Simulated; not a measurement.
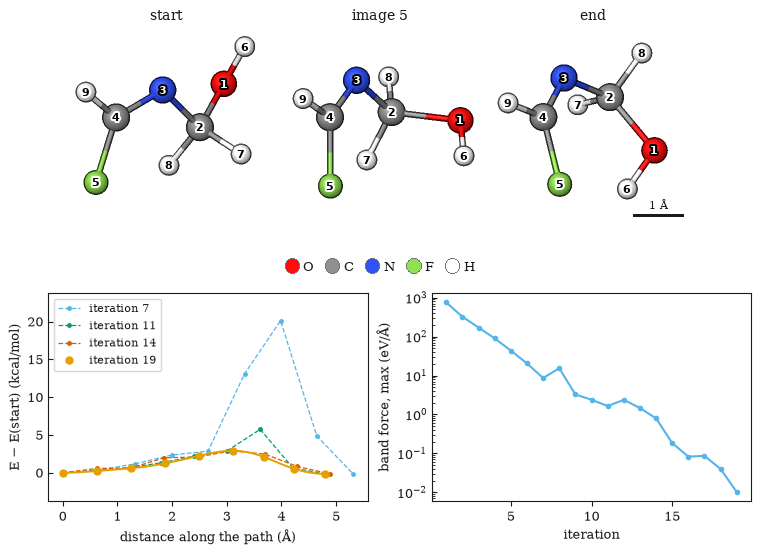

NEB run on C2H4FNO. Images are numbered from 0 (start) to 8 (end). The plot follows the band through its iterations. The picture is a ball-and-stick view, seen from a free direction.

Method: RKS PBE/cc-pVDZ. Set-up: 7 movable images; climbing image; force threshold 0.03 eV/Å; iteration limit 58; starting path through a guess of the saddle point.

### Judge this run.

The result is final at these settings. The band converged in 19 iterations. The largest component of the band force went from 750 to 0.01 eV/Å. The climbing image converged on the top of the path. Its vibrational analysis gives one imaginary mode (90i cm⁻¹), as a transition state must have. The first iteration put the highest image at 3136.32 kcal/mol. The highest point, image 5, lies 2.92 kcal/mol above the start and 3.06 kcal/mol above the end; the end is at −0.15 kcal/mol relative to the start.

Wall time of the runs: PBE/cc-pVDZ vibrational analysis, 84 s; PBE/cc-pVDZ path search (9 atoms), 5.8 min. They ran on one thread of Arm Neoverse V1. This isn't a like-for-like benchmark. The hosts were shared, and the program was a development build.
